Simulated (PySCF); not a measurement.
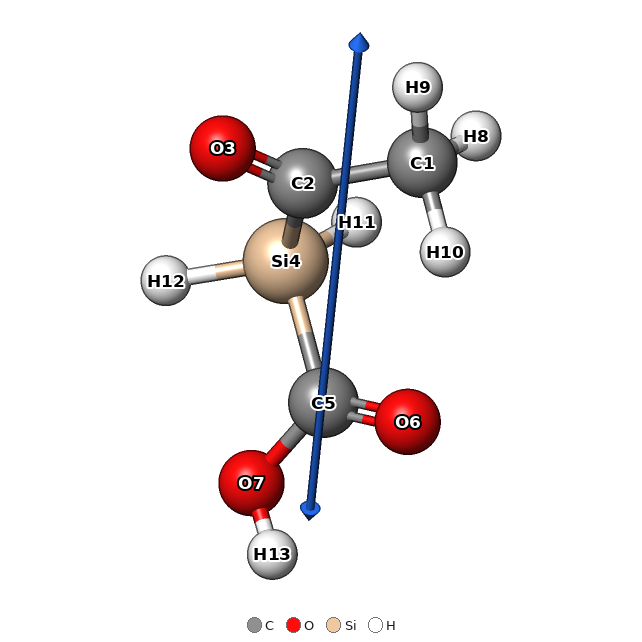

The double arrow shows the direction of the transition dipole to excited singlet state 3 (its length means nothing). Geometry: a distorted geometry made from a computed GFN2-xTB structure, not a minimum. Method: TDDFT CAM-B3LYP/def2-SVPD, vertical, gas phase, core orbitals frozen in the response (PySCF 2.14.0).

Give its energy, strength and character.

Answer. 5.30 eV (234 nm), oscillator strength 0.041, mainly HOMO → LUMO+1 (weight 0.56); transition dipole 1.44 D.

The TDDFT CAM-B3LYP/def2-SVPD run behind this (13 atoms in its input) took 33 s of wall time on one thread (processor not recorded).
